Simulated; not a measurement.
# The crystal structure of PtBr₂

PtBr₂, cubic, space group Fm3̄m (No. 225); a = 6.621 Å. This is the relaxed structure, by PBE.

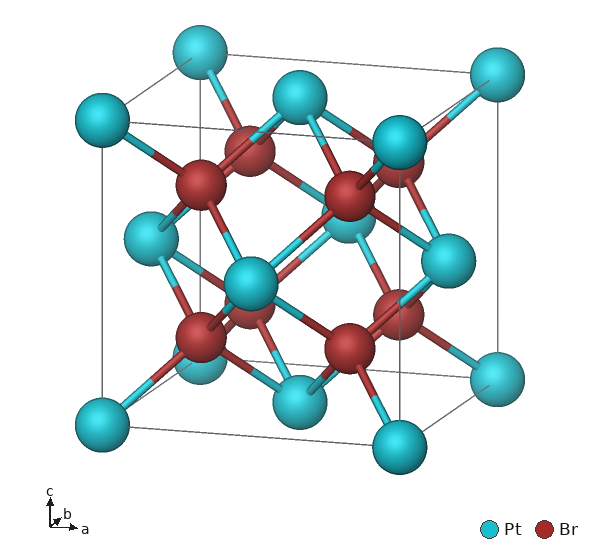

An atom on a face belongs half to this cell, one on an edge a quarter and one at a corner an eighth, since the neighbouring cells share it. That gives:

| element | place | drawn | share of each | atoms |
| --- | --- | --- | --- | --- |
| Pt | at a corner | 8 | 1/8 | 1 |
| Pt | on a face | 6 | 1/2 | 3 |
| Br | inside | 8 | 1 | 8 |

So the cell holds 4 Pt and 8 Br, which is four formula units of PtBr₂.

Its volume is 290.24 Å³ and the atoms in it weigh 1419.57 u, so the density is 1419.57 × 1.6605 / 290.24 = 8.12 g/cm³.

The structure was constructed for the calculation and doesn't come from an experiment.

Cost of the run (cell relaxation, PBE, PtBr2, 3 atoms, k-mesh 12×12×12, cutoff 420 eV): 7.8 s of wall time on 2 threads of Intel Xeon Platinum 8581C at 2.10GHz (Emerald Rapids), shared host.
